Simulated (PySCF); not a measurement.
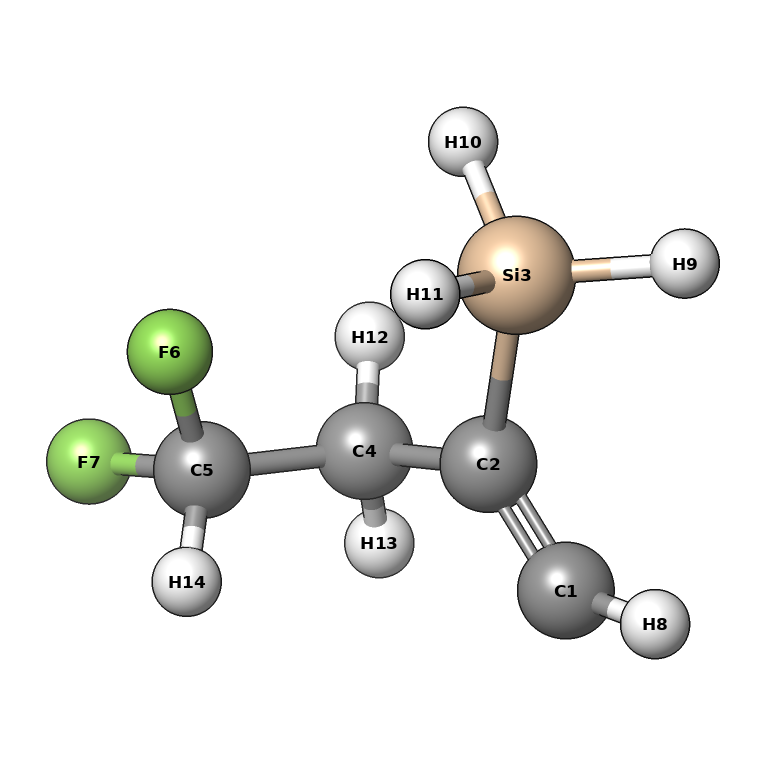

State: neutral, doublet. The geometry was computed by an optimisation with GFN2-xTB. No frequency run is at hand to confirm it as a minimum. Method: UKS B3LYP, pcH-1 on C F H Si, non-relativistic (PySCF 2.14.0). Fermi-contact and spin-dipolar terms alone, no spin-orbit part.

Which nucleus has the largest dipolar (anisotropic) hyperfine coupling?

13C at C1: principal values −76.5, −56.5, 133.0 MHz.

List the isotropic and dipolar parts for the nuclei with the largest dipolar parts, one of each equivalent set.

```tsv
atom	isotope	a_iso (MHz)	dipolar part (MHz)
C1	13C	281.2	−76.5, −56.5, 133.0
H8	1H	58.9	−29.9, −7.2, 37.1
Si3	29Si	−119.3	−27.7, 13.1, 14.6
C2	13C	−28.2	−19.5, 0.3, 19.2
C4	13C	68.3	−5.8, −5.2, 11.0
H13	1H	−5.1	−6.0, −1.8, 7.9
F7	19F	10.1	−3.3, −2.9, 6.1
H12	1H	−7.0	−3.3, −2.2, 5.5
```

The geometry is semi-empirical. Around Si such bond lengths and angles can be off by a tenth of an ångström or more and by several degrees, and values that hang on the shape move with them.

Timing: the PySCF run behind this (14 atoms in its input) took 64 s on one thread of Arm Neoverse V2, with a peak memory of 1 GiB. The host was shared with other jobs, which can slow a run.
